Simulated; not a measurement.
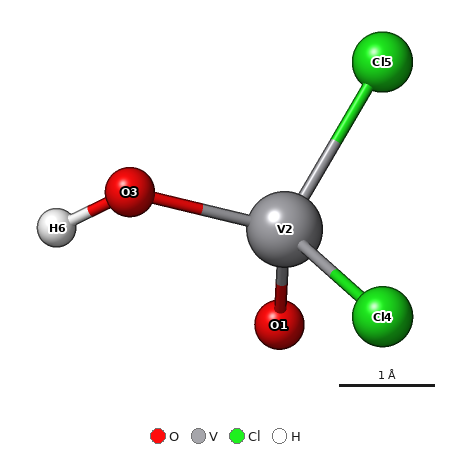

Figure 1. The input geometry (ball-and-stick view, seen at a tilt; atoms are numbered from 1 in the order of the input). Sticks mark near contacts.

# Single-point calculation, with input and output: VHCl2O2

The run: single-point calculation of VHCl2O2, multiplicity 3, SMILES [O]=[V]([OH])([Cl])[Cl]. Method and program: CCSD/cc-pVDZ, UHF.

The run did not end well. The geometry is that of the parent species in another charge or spin state. The geometry comes from this level: PBE0-D4/def2-TZVP.

Output
```
Functional definition: HF
  name "HF"
  exchange = exact_x
  correlation = 0
these checks for a lower state are left out or cut short: cluster_reference, increment
2588 factors; integrals over basis functions are off by at most 3.8e-9 eV
mean field evaluation 1: about -54745.9005 eV, gradient 4.6e1 eV
mean field evaluation 2: about -54745.9146 eV, gradient 4.6e1 eV
mean field evaluation 4: about -54754.2630 eV, gradient 8.0e0 eV
mean field evaluation 8: about -54754.6640 eV, gradient 5.3e-1 eV
mean field evaluation 16: about -54754.3997 eV, gradient 1.0e1 eV
mean field evaluation 32: about -54755.7162 eV, gradient 7.8e-3 eV
mean field evaluation 64: about -54755.5789 eV, gradient 6.1e-1 eV
mean field evaluation 96: about -54755.7151 eV, gradient 5.1e-1 eV
mean field evaluation 128: about -54755.6360 eV, gradient 6.6e-1 eV
mean field evaluation 160: about -54754.6066 eV, gradient 2.6e0 eV
mean field evaluation 192: about -54754.6597 eV, gradient 4.5e-1 eV
mean field evaluation 224: about -54754.6641 eV, gradient 3.3e-2 eV
mean field evaluation 256: about -54755.1887 eV, gradient 8.8e-1 eV
mean field -54755.71628510 eV, -2012.2354587200 hartree, gradient 5.7e-8 eV, S^2 2.011690; 13 other end points of the search recorded, 0 dependent functions left out
17 core orbitals not correlated: weight in the atoms' cores, before any rotation towards them, 1.000 or more for the frozen orbitals, at most 0.000 for the correlated occupied ones
reference -54755.71628510 eV, -2012.2354587200 hartree; 21, 19 occupied and 74, 76 virtual orbitals, 2588 factors
second order -27.02545788 eV of doubles, -0.00000000 eV of singles
cycle   1  -25.87391614 eV  change     1.2e0 eV  update   2.9e-1
cycle   2  -27.23434457 eV  change    -1.4e0 eV  update   2.0e-1
cycle   3  -27.52023798 eV  change   -2.9e-1 eV  update   6.5e-2
cycle   4  -27.56774691 eV  change   -4.8e-2 eV  update   3.2e-2
cycle   5  -27.56651645 eV  change    1.2e-3 eV  update   2.3e-2
cycle   6  -27.58533513 eV  change   -1.9e-2 eV  update   1.9e-2
cycle   7  -27.62137662 eV  change   -3.6e-2 eV  update   1.4e-2
cycle   8  -27.64502731 eV  change   -2.4e-2 eV  update   9.0e-3
cycle   9  -27.65348538 eV  change   -8.5e-3 eV  update   6.2e-3
cycle  10  -27.66138212 eV  change   -7.9e-3 eV  update   4.4e-3
cycle  11  -27.65637801 eV  change    5.0e-3 eV  update   3.6e-3
cycle  12  -27.65501113 eV  change    1.4e-3 eV  update   3.1e-3
cycle  13  -27.65994822 eV  change   -4.9e-3 eV  update   2.6e-3
cycle  14  -27.65815375 eV  change    1.8e-3 eV  update   2.1e-3
cycle  15  -27.66297802 eV  change   -4.8e-3 eV  update   1.9e-3
cycle  16  -27.66455525 eV  change   -1.6e-3 eV  update   1.6e-3
cycle  17  -27.66457506 eV  change   -2.0e-5 eV  update   1.4e-3
cycle  18  -27.66497257 eV  change   -4.0e-4 eV  update   1.2e-3
cycle  19  -27.66651158 eV  change   -1.5e-3 eV  update   9.3e-4
cycle  20  -27.66702850 eV  change   -5.2e-4 eV  update   7.7e-4
cycle  21  -27.66692623 eV  change    1.0e-4 eV  update   5.5e-4
cycle  22  -27.66736636 eV  change   -4.4e-4 eV  update   4.3e-4
cycle  23  -27.66667111 eV  change    7.0e-4 eV  update   3.4e-4
cycle  24  -27.66627296 eV  change    4.0e-4 eV  update   2.4e-4
cycle  25  -27.66621558 eV  change    5.7e-5 eV  update   1.7e-4
cycle  26  -27.66609255 eV  change    1.2e-4 eV  update   1.3e-4
cycle  27  -27.66624331 eV  change   -1.5e-4 eV  update   1.0e-4
cycle  28  -27.66626386 eV  change   -2.1e-5 eV  update   7.8e-5
cycle  29  -27.66632035 eV  change   -5.6e-5 eV  update   5.8e-5
cycle  30  -27.66634564 eV  change   -2.5e-5 eV  update   4.0e-5
cycle  31  -27.66634922 eV  change   -3.6e-6 eV  update   3.2e-5
cycle  32  -27.66635759 eV  change   -8.4e-6 eV  update   2.6e-5
cycle  33  -27.66633445 eV  change    2.3e-5 eV  update   2.2e-5
cycle  34  -27.66634675 eV  change   -1.2e-5 eV  update   2.0e-5
cycle  35  -27.66633264 eV  change    1.4e-5 eV  update   1.9e-5
cycle  36  -27.66632908 eV  change    3.6e-6 eV  update   1.8e-5
cycle  37  -27.66633547 eV  change   -6.4e-6 eV  update   1.7e-5
cycle  38  -27.66633000 eV  change    5.5e-6 eV  update   1.7e-5
cycle  39  -27.66632993 eV  change    6.7e-8 eV  update   1.7e-5
cycle  40  -27.66633026 eV  change   -3.3e-7 eV  update   1.7e-5
cycle  41  -27.66632985 eV  change    4.2e-7 eV  update   1.7e-5
cycle  42  -27.66633052 eV  change   -6.7e-7 eV  update   1.7e-5
cycle  43  -27.66633326 eV  change   -2.7e-6 eV  update   1.7e-5
cycle  44  -27.66633393 eV  change   -6.7e-7 eV  update   1.7e-5
cycle  45  -27.66633446 eV  change   -5.2e-7 eV  update   1.7e-5
cycle  46  -27.66633151 eV  change    2.9e-6 eV  update   1.7e-5
cycle  47  -27.66633335 eV  change   -1.8e-6 eV  update   1.7e-5
cycle  48  -27.66634048 eV  change   -7.1e-6 eV  update   1.7e-5
cycle  49  -27.66633333 eV  change    7.1e-6 eV  update   1.7e-5
cycle  50  -27.66632532 eV  change    8.0e-6 eV  update   1.6e-5
cycle  51  -27.66633503 eV  change   -9.7e-6 eV  update   1.3e-5
cycle  52  -27.66632883 eV  change    6.2e-6 eV  update   1.0e-5
cycle  53  -27.66632522 eV  change    3.6e-6 eV  update   6.7e-6
cycle  54  -27.66632467 eV  change    5.5e-7 eV  update   5.2e-6
cycle  55  -27.66632172 eV  change    2.9e-6 eV  update   3.6e-6
cycle  56  -27.66631907 eV  change    2.6e-6 eV  update   2.3e-6
cycle  57  -27.66632009 eV  change   -1.0e-6 eV  update   1.6e-6
cycle  58  -27.66631970 eV  change    4.0e-7 eV  update   1.1e-6
cycle  59  -27.66631899 eV  change    7.1e-7 eV  update   9.5e-7
cycle  60  -27.66631960 eV  change   -6.1e-7 eV  update   8.3e-7
cycle  61  -27.66631952 eV  change    8.3e-8 eV  update   7.2e-7
cycle  62  -27.66632071 eV  change   -1.2e-6 eV  update   6.5e-7
cycle  63  -27.66632096 eV  change   -2.6e-7 eV  update   5.5e-7
cycle  64  -27.66632133 eV  change   -3.6e-7 eV  update   5.0e-7
cycle  65  -27.66632153 eV  change   -2.0e-7 eV  update   4.9e-7
cycle  66  -27.66632172 eV  change   -1.9e-7 eV  update   4.6e-7
cycle  67  -27.66632188 eV  change   -1.6e-7 eV  update   4.5e-7
cycle  68  -27.66632201 eV  change   -1.4e-7 eV  update   4.4e-7
cycle  69  -27.66632208 eV  change   -6.9e-8 eV  update   4.3e-7
```

This output came from the following input.

The input
```yaml
crystal:
  periodic: [false, false, false]
  atoms:
    - {symbol: O, position_ang: [-1.255600, 0.097700, 1.020500]}
    - {symbol: V, position_ang: [-0.268500, 0.117800, -0.166200]}
    - {symbol: O, position_ang: [1.258700, -0.503500, 0.381200]}
    - {symbol: Cl, position_ang: [-1.054400, -1.119700, -1.729800]}
    - {symbol: Cl, position_ang: [-0.047700, 2.141200, -0.837600]}
    - {symbol: H, position_ang: [1.409500, -0.797400, 1.285700]}
basis:
  gaussian: {orbitals: cc-pVDZ}
magnetization: {spin_polarized: true, initial_magnetization: 2}
accuracy: high
correlation: {method: ccsd, frozen_orbitals: {Cl: 5, H: 0, O: 1, V: 5}}
scf: {omitted_lower_state_checks: [cluster_reference, increment]}
```

Launch command:
```bash
dft run molecule.yaml --threads 1 --pin off --max-ram 2610MiB --events-out events.jsonl --progress --plain --runs-dir runs
```

Outcome

```json
{"quantity": "outcome", "value": "stopped at the time limit"}
{"quantity": "hardware", "value": "1 thread of Arm Neoverse V2, 24 GiB of memory available, shared host"}
{"quantity": "wall time", "value": "14 min"}
{"quantity": "peak memory", "value": "2.2 GiB"}
```

What went wrong

The run was cut off by its time limit, so the output is incomplete.
